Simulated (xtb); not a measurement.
**Geometry relaxation, with input and output: MoN2H4O2 (part 1 of 3)**

System: MoN2H4O2.
Method: GFN2-xTB (xtb 6.7.1).

The geometry comes from this level: GFN2-xTB.

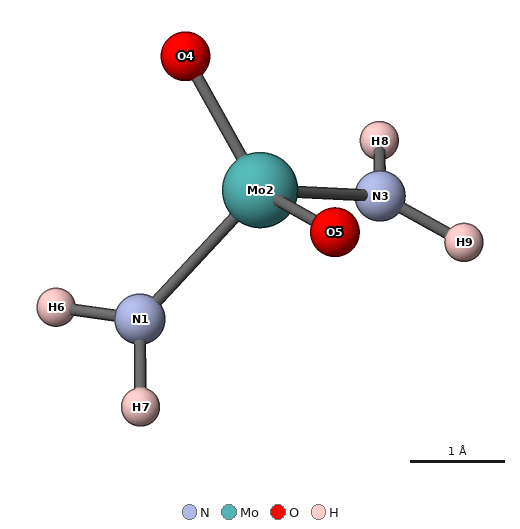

The input geometry (ball-and-stick view, seen at a tilt; atoms are numbered from 1 in the order of the input). Sticks mark near contacts. Bond lengths as drawn: H–N 1.02 Å, Mo–N 1.91 Å and Mo–O 1.64 Å.

The input (input.xyz)
```
9
H4MoN2O2
N     -0.463550     1.411880     0.568240
Mo     0.656410     0.104150    -0.254350
N     -0.320170    -1.535590    -0.263700
O      0.814300     0.550370    -1.822730
O      1.923420    -0.117360     0.760330
H     -1.075220     2.063230     0.076050
H     -0.425220     1.696040     1.547040
H     -0.862960    -1.898610    -1.047070
H     -0.247000    -2.274110     0.436190
```

Machine: 1 thread of AMD EPYC (Zen 3), 64 GiB of memory available, shared host.

Command:
```bash
xtb input.xyz --ohess vtight | tee input.out
```

The program's output
```
* xtb version 6.7.1
   ID    Z sym.   atoms
    1    7 N      1, 3
    2   42 Mo     2
    3    8 O      4, 5
    4    1 H      6-9

           -------------------------------------------------
          |                Calculation Setup                |
           -------------------------------------------------

          program call               : xtb input.xyz --ohess vtight
          coordinate file            : input.xyz
          omp threads                :                     1

           -------------------------------------------------
          |                 G F N 2 - x T B                 |
           -------------------------------------------------

      * Hamiltonian:
        H0-scaling (s, p, d)           1.850000    2.230000    2.230000
        zeta-weighting                 0.500000
      * Dispersion:
        s8                             2.700000
        a1                             0.520000
        a2                             5.000000
        s9                             5.000000
      * Repulsion:
        kExp                           1.500000    1.000000
        rExp                           1.000000
      * Coulomb:
        alpha                          2.000000
        third order                    shell-resolved
        anisotropic                    true
        a3                             3.000000
        a5                             4.000000
        cn-shift                       1.200000
        cn-exp                         4.000000
        max-rad                        5.000000

          ...................................................
          :                      SETUP                      :
          :.................................................:
          :  # basis functions                  30          :
          :  # atomic orbitals                  29          :
          :  # shells                           15          :
          :  # electrons                        32          :
          :  max. iterations                   250          :
          :  Hamiltonian                  GFN2-xTB          :
          :  restarted?                      false          :
          :  GBSA solvation                  false          :
          :  PC potential                    false          :
          :  electronic temp.          300.0000000     K    :
          :  accuracy                    1.0000000          :
          :  -> integral cutoff          0.2500000E+02      :
          :  -> integral neglect         0.1000000E-07      :
          :  -> SCF convergence          0.1000000E-05 Eh   :
          :  -> wf. convergence          0.1000000E-03 e    :
          :  Broyden damping             0.4000000          :
          :  net charge                          0          :
          :  unpaired electrons                  0          :
          ...................................................

 iter      E             dE          RMSdq      gap      omega  full diag
   1    -17.0415864 -0.170416E+02  0.180E+01    1.61       0.0  T
   2    -17.2217682 -0.180182E+00  0.294E+01    6.75       1.0  T
   3    -18.0302869 -0.808519E+00  0.124E+01    4.97       1.0  T
   4    -18.2713787 -0.241092E+00  0.203E+00    4.05       1.0  T
   5    -18.2719641 -0.585372E-03  0.922E-01    4.32       1.0  T
   6    -18.2745637 -0.259958E-02  0.168E+00    4.30       1.0  T
   7    -18.2750092 -0.445478E-03  0.728E-01    4.17       1.0  T
   8    -18.2757484 -0.739290E-03  0.106E-01    4.23       1.0  T
   9    -18.2757701 -0.217036E-04  0.759E-02    4.23       1.0  T
  10    -18.2757791 -0.891416E-05  0.754E-03    4.24       4.4  T
  11    -18.2757792 -0.115419E-06  0.471E-03    4.24       7.1  T
  12    -18.2757792 -0.169872E-08  0.283E-03    4.24      11.8  T
  13    -18.2757792 -0.112748E-07  0.809E-04    4.24      41.2  T
  14    -18.2757792 -0.595850E-09  0.283E-04    4.24     117.6  T

   *** convergence criteria satisfied after 14 iterations ***

         #    Occupation            Energy/Eh            Energy/eV
      -------------------------------------------------------------
         1        2.0000           -0.6619898             -18.0137
       ...           ...                  ...                  ...
        10        2.0000           -0.4531035             -12.3296
        11        2.0000           -0.4526794             -12.3180
        12        2.0000           -0.4522584             -12.3066
        13        2.0000           -0.4425458             -12.0423
        14        2.0000           -0.4294999             -11.6873
        15        2.0000           -0.4131149             -11.2414
        16        2.0000           -0.4120418             -11.2122 (HOMO)
        17                         -0.2561927              -6.9714 (LUMO)
        18                         -0.2201390              -5.9903
        19                         -0.1747586              -4.7554
        20                         -0.1626827              -4.4268
        21                         -0.1344382              -3.6583
       ...                                ...                  ...
        29                          0.6168477              16.7853
      -------------------------------------------------------------
                  HL-Gap            0.1558490 Eh            4.2409 eV
             Fermi-level           -0.3341172 Eh           -9.0918 eV

 SCC (total)                   0 d,  0 h,  0 min,  0.005 sec
 SCC setup                      ...        0 min,  0.000 sec (  1.782%)
 Dispersion                     ...        0 min,  0.000 sec (  0.814%)
 classical contributions        ...        0 min,  0.000 sec (  0.435%)
 integral evaluation            ...        0 min,  0.001 sec ( 14.139%)
 iterations                     ...        0 min,  0.003 sec ( 56.725%)
 molecular gradient             ...        0 min,  0.001 sec ( 24.552%)
 printout                       ...        0 min,  0.000 sec (  1.287%)

         :::::::::::::::::::::::::::::::::::::::::::::::::::::
         ::                     SUMMARY                     ::
         :::::::::::::::::::::::::::::::::::::::::::::::::::::
         :: total energy             -18.137594236266 Eh    ::
         :: gradient norm              0.000378029332 Eh/a0 ::
         :: HOMO-LUMO gap              4.240868311122 eV    ::
         ::.................................................::
         :: SCC energy               -18.275773228100 Eh    ::
         :: -> isotropic ES            0.135598370170 Eh    ::
         :: -> anisotropic ES          0.006276448341 Eh    ::
         :: -> anisotropic XC          0.002121820315 Eh    ::
         :: -> dispersion             -0.005653647181 Eh    ::
         :: repulsion energy           0.138178991835 Eh    ::
         :: add. restraining           0.000000000000 Eh    ::
         :: total charge              -0.000000000000 e     ::
         :::::::::::::::::::::::::::::::::::::::::::::::::::::

      -----------------------------------------------------------
     |                   =====================                   |
     |                        A N C O P T                        |
     |                   =====================                   |
     |               Approximate Normal Coordinate               |
     |                Rational Function Optimizer                |
      -----------------------------------------------------------
      -----------------------------------------------------------
     |                   =====================                   |
     |                        A N C O P T                        |
     |                   =====================                   |
     |               Approximate Normal Coordinate               |
     |                Rational Function Optimizer                |
      -----------------------------------------------------------

          ...................................................
          :                      SETUP                      :
          :.................................................:
          :   optimization level         verytight          :
          :   max. optcycles                   200          :
          :   ANC micro-cycles                  20          :
          :   degrees of freedom                21          :
          :.................................................:
          :   RF solver                   davidson          :
          :   write xtbopt.log                true          :
          :   linear?                        false          :
          :   energy convergence         0.1000000E-06 Eh   :
          :   grad. convergence          0.2000000E-03 Eh/α :
          :   maxmium RF displ.          1.0000000          :
          :   Hlow (freq-cutoff)         0.1000000E-01      :
          :   Hmax (freq-cutoff)         5.0000000          :
          :   S6 in model hess.         20.0000000          :
          ...................................................

generating ANC from exact Hessian ...
Using Lindh-Hessian (1995)
 Shifting diagonal of input Hessian by    5.9835816250506119E-003
 Lowest  eigenvalues of input Hessian
    0.000000    0.000000    0.000000    0.000000    0.000000    0.000000
    0.010000    0.017292    0.017777    0.032182    0.032235    0.033443
    0.061048    0.070156    0.072918    0.093422    0.100593    0.219845
 Highest eigenvalues
    1.045227    1.243345    1.274198    1.278380    1.299585    1.858428

........................................................................
.............................. CYCLE    1 ..............................
........................................................................

 iter      E             dE          RMSdq      gap      omega  full diag
   1    -18.2757792 -0.182758E+02  0.621E-05    4.24       0.0  T
   2    -18.2757792  0.721201E-12  0.477E-05    4.24     698.5  T
   3    -18.2757792 -0.339284E-11  0.187E-05    4.24    1780.1  T
     SCC iter.                  ...        0 min,  0.001 sec
     gradient                   ...        0 min,  0.001 sec
 * total energy  :   -18.1375942 Eh     change       -0.8537171E-10 Eh
   gradient norm :     0.0003781 Eh/α   predicted     0.0000000E+00 (-100.00%)
   displ. norm   :     0.0099718 α      lambda       -0.1007889E-05
   maximum displ.:     0.0095612 α      in ANC's #3, #9, #2, ...

........................................................................
.............................. CYCLE    2 ..............................
........................................................................

 iter      E             dE          RMSdq      gap      omega  full diag
   1    -18.2757013 -0.182757E+02  0.835E-03    4.24       0.0  T
   2    -18.2757013 -0.636940E-08  0.552E-03    4.24       6.0  T
   3    -18.2757013 -0.510493E-08  0.293E-03    4.24      11.4  T
   4    -18.2757013  0.291081E-09  0.166E-03    4.24      20.1  T
   5    -18.2757013 -0.107753E-08  0.222E-04    4.24     149.9  T
   6    -18.2757013 -0.195790E-10  0.957E-05    4.24     348.2  T
     SCC iter.                  ...        0 min,  0.001 sec
     gradient                   ...        0 min,  0.001 sec
 * total energy  :   -18.1375955 Eh     change       -0.1226698E-05 Eh
   gradient norm :     0.0001309 Eh/α   predicted    -0.5027020E-06 ( -59.02%)
   displ. norm   :     0.0166321 α      lambda       -0.1076405E-05
   maximum displ.:     0.0161861 α      in ANC's #3, #9, #4, ...

........................................................................
.............................. CYCLE    3 ..............................
........................................................................

 iter      E             dE          RMSdq      gap      omega  full diag
   1    -18.2756907 -0.182757E+02  0.104E-02    4.24       0.0  T
   2    -18.2756907 -0.955910E-08  0.654E-03    4.24       5.1  T
   3    -18.2756907 -0.543221E-08  0.390E-03    4.24       8.5  T
   4    -18.2756907  0.719780E-11  0.176E-03    4.24      19.0  T
   5    -18.2756907 -0.144701E-08  0.452E-04    4.24      73.8  T
   6    -18.2756907 -0.143419E-09  0.894E-05    4.24     372.7  T
     SCC iter.                  ...        0 min,  0.001 sec
     gradient                   ...        0 min,  0.001 sec
 * total energy  :   -18.1375966 Eh     change       -0.1125523E-05 Eh
   gradient norm :     0.0001221 Eh/α   predicted    -0.5376753E-06 ( -52.23%)
   displ. norm   :     0.0071031 α      lambda       -0.2126789E-06
   maximum displ.:     0.0069999 α      in ANC's #3, #4, #9, ...
```

Run time: the xtb run behind this (9 atoms in its input) took 0.27 s on one thread of AMD EPYC 7R13 (Zen 3). The machine was shared, so the time is rough.
